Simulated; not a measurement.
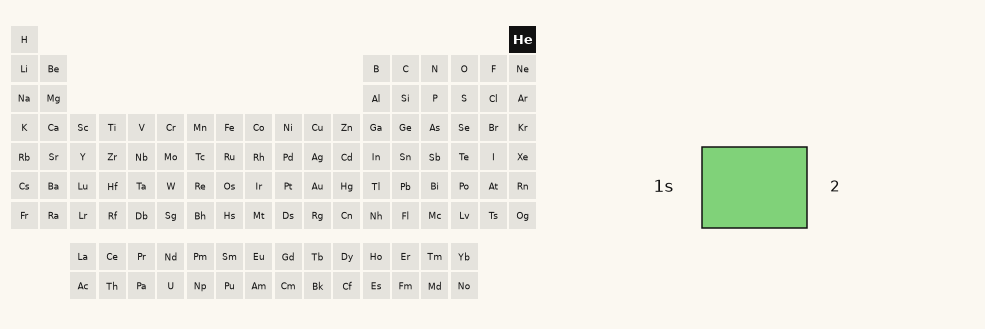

**Figure 1.** Left, the place of helium in the periodic table; right, the outer shells as the input fills them: a box for each of the 2l + 1 orbitals, shaded by the share of the shell that is filled, with the electron count at the right.

## He: atomic calculation

- system: atomic helium (He) in the configuration 1s2.
- method: non-relativistic Kohn-Sham, exchange-only PBE, spin-polarised, spherical densities, point nucleus (the in-house radial solver)

The input:
```
Z 2
configuration [He]
relativity non-relativistic
functional pbe,
spin polarised
nucleus point
```

Energies in input and log are in hartree, lengths in bohr.

Log:
```
1s      1   1.0000          -0.55309534
1s      2   1.0000          -0.55309534
Etot -2.8520375355227667
Ekin 2.852037535450279
Encl -6.719493582043524
Eh 2.0170635450977015
Exc -1.0016450340272227
err 5.80661335266944e-11
it 15
```

Orbitals:

| orbital | occupation | energy (eV) | ⟨r⟩ (bohr) | outer maximum (bohr) |
| --- | --- | --- | --- | --- |
| 1s up | 1 | −15.050 | 0.9528 | 0.557 |
| 1s down | 1 | −15.050 | 0.9528 | 0.557 |

Slater integrals of the outer shells (hartree):

```tsv
integral	value
F0(1s,1s)	1.0085
```

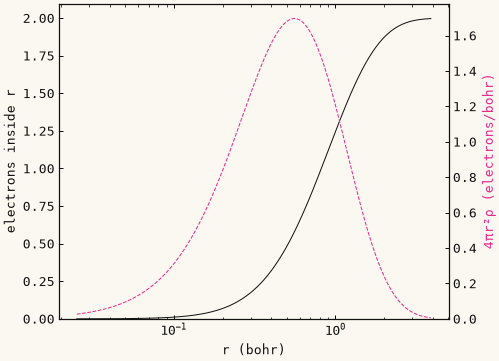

**Figure 2.** The number of electrons inside radius r (solid) and the radial density 4πr²ρ (dashed). The count levels off at 2 electrons. Half of them lie within 0.818 bohr, 90 % within 1.76 bohr and 99 % within 2.96 bohr. The radial density has a single maximum, so no shell boundary shows.

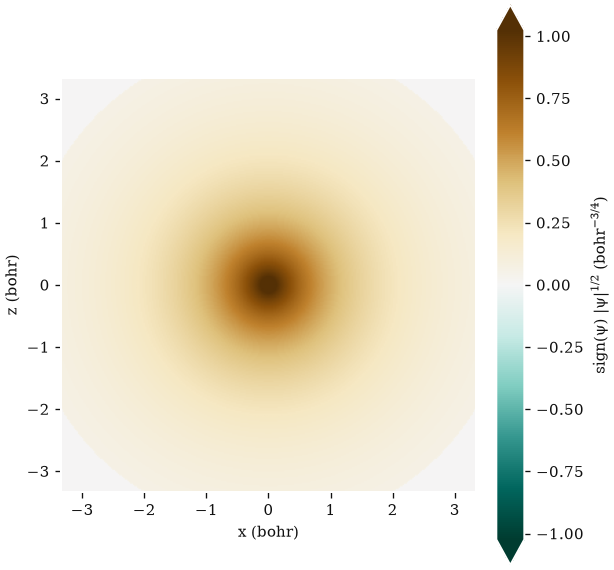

**Figure 3.** The 1s orbital. In the xz plane through the nucleus, the colour gives the signed square root of ψ. The radial function comes from the spherical calculation and is multiplied by a real spherical harmonic; the overall sign is chosen so that the largest lobe of P(r) is positive. It has no angular node and no radial node. The maximum of P² lies at 0.557 bohr, ⟨r⟩ = 0.953 bohr, 90 % of the charge lies within 1.76 bohr, and the eigenvalue is −15.1 eV, with 2 electrons in the shell.

Key numbers:

- outcome: converged
- total energy: −2.852038 hartree
- kinetic energy: 2.852038 hartree
- electron–nucleus energy: −6.719494 hartree
- Hartree energy: 2.017064 hartree
- exchange–correlation energy: −1.001645 hartree
- radius at density 0.001 e/bohr³: 2.57 bohr
- SCF iterations: 15
- hardware: 1 CPU thread, shared host

Time and hardware: the run behind this needed 0.11 s of wall time on one thread (processor not recorded).
